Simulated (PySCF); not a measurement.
# doublet HOI+ at 3 levels

Wanted: a comparison of 3 runs (U-wB97M-V/def2-TZVPP, UCAM-B3LYP/def2-TZVPP, UTPSS/def2-TZVPP) of doublet HOI+. The job is set up through a Python script.

The results are computed with PySCF 2.14.0.

## (1) The system as given

HOI+ has 3 atoms, charge +1, and is taken as a doublet. As SMILES of the parent species, `OI`. Geometry: relaxed at GFN2-xTB. That shape belongs to the parent species and isn't relaxed for this state.

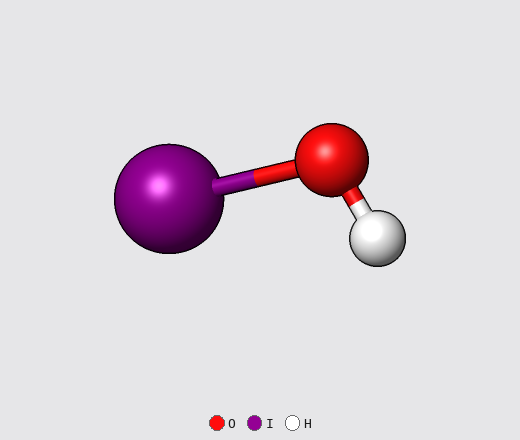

The structure, seen from a chosen angle (oxygen red, iodine purple, hydrogen white).

## (2) A single-point energy at U-wB97M-V/def2-TZVPP (core potential) (run 1)

Contents of geometry.xyz:

```xyz
3
HIO
O     -0.369370    -0.455690    -0.248440
I      1.250560     0.124650     0.698370
H     -0.881190     0.331040    -0.449930
```

Contents of run.py:

```python
from pyscf import gto, dft

mol = gto.M(
    atom='geometry.xyz',
    ecp={'I': 'def2-svp'},
    basis='def2-tzvpp',
    verbose=4,
    max_memory=1860,
    charge=1,
    spin=1,
)

mf = dft.UKS(mol)
mf.xc = 'wb97m-v'
mf.grids.level = 5
mf.conv_tol = 1e-10
mf.nlcgrids.level = 1
mf.kernel()
if not mf.converged:
    mf = mf.newton().run(mf.mo_coeff, mf.mo_occ)

e_final = mf.e_tot
print('Final energy', e_final)
```

The run is started by

```
$ OMP_NUM_THREADS=1 python run.py
```

Log:

```text
PySCF version 2.14.0

[INPUT] num. atoms = 3
[INPUT] num. electrons = 33
[INPUT] charge = 1
[INPUT] spin (= nelec alpha-beta = 2S) = 1
[INPUT] symmetry False subgroup None
[INPUT] Mole.unit = angstrom
[INPUT] Symbol           X                Y                Z      unit          X                Y                Z       unit  Magmom
[INPUT]  1 O     -0.369370000000  -0.455690000000  -0.248440000000 AA   -0.698008138631  -0.861129297703  -0.469483558387 Bohr   0.0
[INPUT]  2 I      1.250560000000   0.124650000000   0.698370000000 AA    2.363215902336   0.235554361427   1.319728033613 Bohr   0.0
[INPUT]  3 H     -0.881190000000   0.331040000000  -0.449930000000 AA   -1.665207763705   0.625574936276  -0.850244475226 Bohr   0.0

[... 51 lines left out ...]
WARN: HOMO -0.826604691111598 >= LUMO -0.826604691111601
[... 82 lines left out ...]
converged SCF energy = -373.129677459133  <S^2> = 0.75390996  2S+1 = 2.0039061
Final energy -373.12967745913346
```

It took 83 s on 1 thread of Arm Neoverse V2, shared host; peak memory 0.51 GiB.

## (3) The energy at UCAM-B3LYP/def2-TZVPP (core potential) (run 2)

Contents of job.py:

```python
from pyscf import gto, dft

molecule = gto.M(
    atom='O -0.369370 -0.455690 -0.248440; I 1.250560 0.124650 0.698370; H -0.881190 0.331040 -0.449930',
    basis='def2-tzvpp',
    max_memory=1860,
    verbose=3,
    spin=1,
    charge=1,
    ecp={'I': 'def2-svp'},
)

mf = dft.UKS(molecule, xc='cam-b3lyp')
mf.conv_tol = 1e-10
mf.grids.level = 5
mf.kernel()
if not mf.converged:
    mf = mf.newton().run(mf.mo_coeff, mf.mo_occ)

e_final = mf.e_tot
print('Final energy', e_final)
```

The run is started by

```
$ OMP_NUM_THREADS=1 python job.py
```

Log:

```text
WARN: HOMO -0.82722493710418 >= LUMO -0.827224937104187

converged SCF energy = -373.148732867469  <S^2> = 0.75437838  2S+1 = 2.0043736
Final energy -373.148732867469
```

It took 34 s on 1 thread of Arm Neoverse V2, shared host; peak memory 0.47 GiB.

## (4) The energy at UTPSS/def2-TZVPP (core potential) (run 3)

Contents of job.py:

```python
from pyscf import gto, dft

mol = gto.Mole()
mol.atom = '''
O       -0.369370      -0.455690      -0.248440
I        1.250560       0.124650       0.698370
H       -0.881190       0.331040      -0.449930
'''
mol.ecp = {'I': 'def2-svp'}
mol.basis = 'def2-tzvpp'
mol.spin = 1
mol.max_memory = 1860
mol.verbose = 4
mol.charge = 1
mol.build()

calc0 = dft.UKS(mol, xc='tpss')
calc0.conv_tol = 1e-10
calc0.grids.level = 5
calc0.kernel()
if not calc0.converged:
    calc0 = calc0.newton().run(calc0.mo_coeff, calc0.mo_occ)

e_final = calc0.e_tot
print('E(%s) = %.9f' % ('TPSS', e_final))
```

The run is started by

```
$ OMP_NUM_THREADS=1 python job.py
```

Log:

```text
PySCF version 2.14.0

[INPUT] num. atoms = 3
[INPUT] num. electrons = 33
[INPUT] charge = 1
[INPUT] spin (= nelec alpha-beta = 2S) = 1
[INPUT] symmetry False subgroup None
[INPUT] Mole.unit = angstrom
[INPUT] Symbol           X                Y                Z      unit          X                Y                Z       unit  Magmom
[INPUT]  1 O     -0.369370000000  -0.455690000000  -0.248440000000 AA   -0.698008138631  -0.861129297703  -0.469483558387 Bohr   0.0
[INPUT]  2 I      1.250560000000   0.124650000000   0.698370000000 AA    2.363215902336   0.235554361427   1.319728033613 Bohr   0.0
[INPUT]  3 H     -0.881190000000   0.331040000000  -0.449930000000 AA   -1.665207763705   0.625574936276  -0.850244475226 Bohr   0.0

[... 42 lines left out ...]
WARN: HOMO -0.790220749478316 >= LUMO -0.790220749478312
[... 62 lines left out ...]
converged SCF energy = -373.078508296465  <S^2> = 0.75247552  2S+1 = 2.002474
E(TPSS) = -373.078508296
```

It took 43 s on 1 thread of Arm Neoverse V2, shared host; peak memory 0.5 GiB.

## (5) Overview of the runs

| run | level | nlc grid | energy (Eh) | HOMO energy (eV) | LUMO energy (eV) | ⟨S²⟩ | wall time |
| --- | --- | --- | --- | --- | --- | --- | --- |
| 1 | U-wB97M-V/def2-TZVPP (core potential) | 1 | -373.129677 | -17.41 | -10.20 | 0.754 | 83 s |
| 2 | UCAM-B3LYP/def2-TZVPP (core potential) | – | -373.148733 | -16.51 | -11.27 | 0.754 | 34 s |
| 3 | UTPSS/def2-TZVPP (core potential) | – | -373.078508 | -13.94 | -13.16 | 0.752 | 43 s |

## (6) Outcome

| quantity | value |
| --- | --- |
| run 3: total energy | -373.07851 Eh |
| run 3: HOMO energy (highest over α and β) | -13.94 eV |
| run 3: LUMO energy (lowest over α and β) | -13.16 eV |
| run 3: ⟨S²⟩ | 0.752 |

What this shows: Totals of different functionals can't be ranked against each other. All runs together took 2.7 min, the longest 83 s.
